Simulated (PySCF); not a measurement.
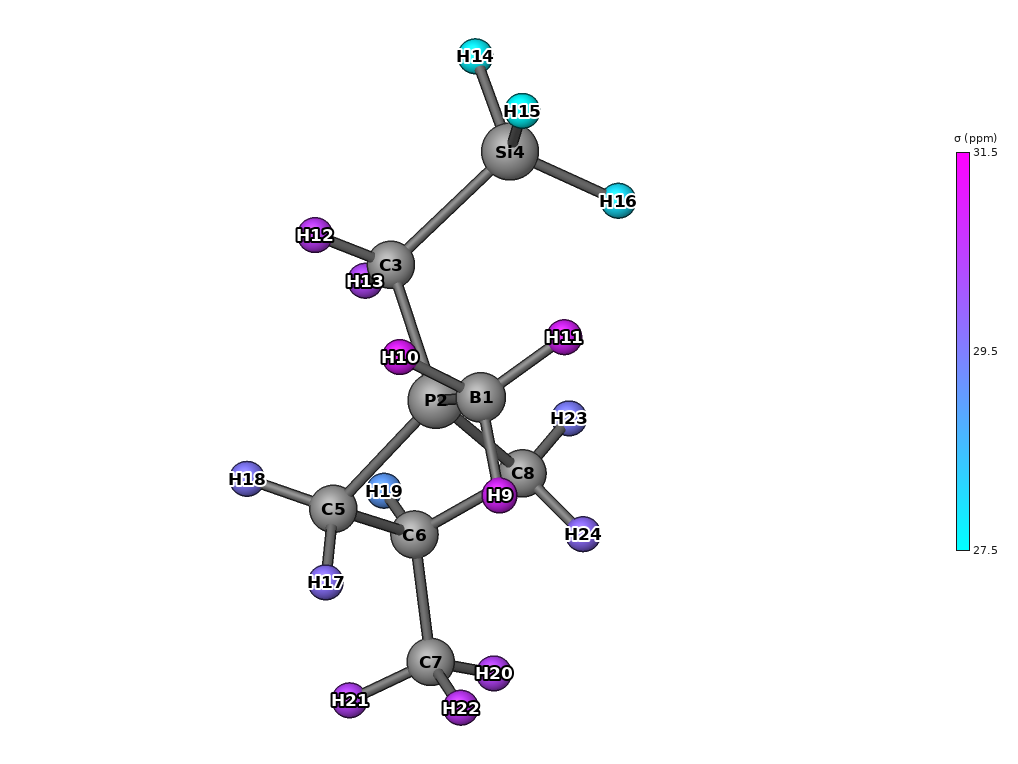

Atoms are coloured by their isotropic NMR shieldings (H only, the others grey). Computed geometry: GFN2-xTB optimisation. No frequency run is at hand to confirm it as a minimum. Level of theory: GIAO PBE0/pcSseg-1 NMR shielding, non-relativistic, gas phase (PySCF 2.14.0).

Give the isotropic NMR shieldings of the H atoms atom by atom.

```csv
atom,σ (ppm)
H9,30.90
H10,31.04
H11,30.92
H12,30.54
H13,30.35
H14,27.68
H15,27.57
H16,27.93
H17,29.69
H18,29.57
H19,29.01
H20,30.42
H21,30.42
H22,30.60
H23,29.49
H24,29.76
```

The geometry is semi-empirical. Around B, P, Si such bond lengths and angles can be off by a tenth of an ångström or more and by several degrees, and values that hang on the shape move with them.

The PBE0/pcSseg-1 NMR shielding run behind this (24 atoms in its input) took 2.2 min of wall time on one thread (processor not recorded).
